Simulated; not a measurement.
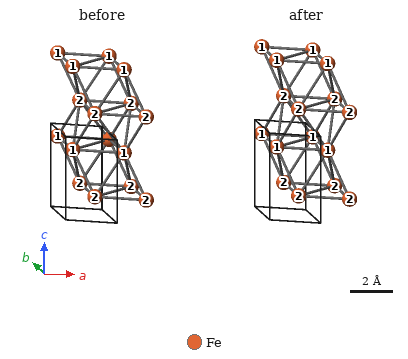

The structure of a crystal of Fe (built on the hcp type) (coarse preliminary run) before (left) and after (right) a relaxation, at one scale.

A ball-and-stick model of the cell of the calculation, repeated 2 × 2 × 2 with one cell outlined, seen slightly off an axis.

The calculation used DFT PBE, scalar-relativistic, plane waves, PAW.

The input:
```yaml
crystal:
  lattice:
    - [2.5567053001, 0.0, 0.0]
    - [-1.27835265, 2.2141717398, 0.0]
    - [0.0, 0.0, 4.1759519901]
  atoms:
    - { symbol: Fe, position: [0.3333333333, 0.6666666667, 0.75], spin: 2.5 }
    - { symbol: Fe, position: [0.6666666667, 0.3333333333, 0.25], spin: 2.5 }
basis:
  ecutwfc: 600
  ecutrho_ratio: 5
kpoints:
  mp_grid: { grid: [8, 8, 6] }
hamiltonian:
  xc: pbe
scf:
  occupations: { method: gaussian, width: 0.05 }
output:
  forces: true
  stress: true
  eigenvalues: true
  populations: true
magnetization:
  spin_polarized: true
relax:
  f_tol: 0.03
  max_steps: 60
  cell: { stress_tol: 0.3 }
```

> What changed between the two?

No atom moves by more than 0.005 Å relative to the cell. Cell: a = b 2.557 → 2.534 Å (−0.9 %), c 4.176 → 4.357 Å (+4.3 %). Volume +2.5 %. Some distances before and after: Fe1–Fe2 2.557 → 2.624 Å, Fe1–Fe1 2.557 → 2.534 Å. The space group stays P6_3/mmc (No. 194). The energy falls by 19.4 meV per atom in 3 accepted moves (4 points after the start). All forces vanish by symmetry, so only the cell relaxes. The pressure goes from 4.75 to 0.02 GPa. The SCF was repeated once at an unchanged geometry on a basis and grid sized afresh for the cell, which shifted the energy by less than 0.05 meV per atom at most.

Timing: the PBE cell relaxation behind this (2 atoms in its input) took 7.3 s (wall time) on 4 threads (processor not recorded). The program was a development build.
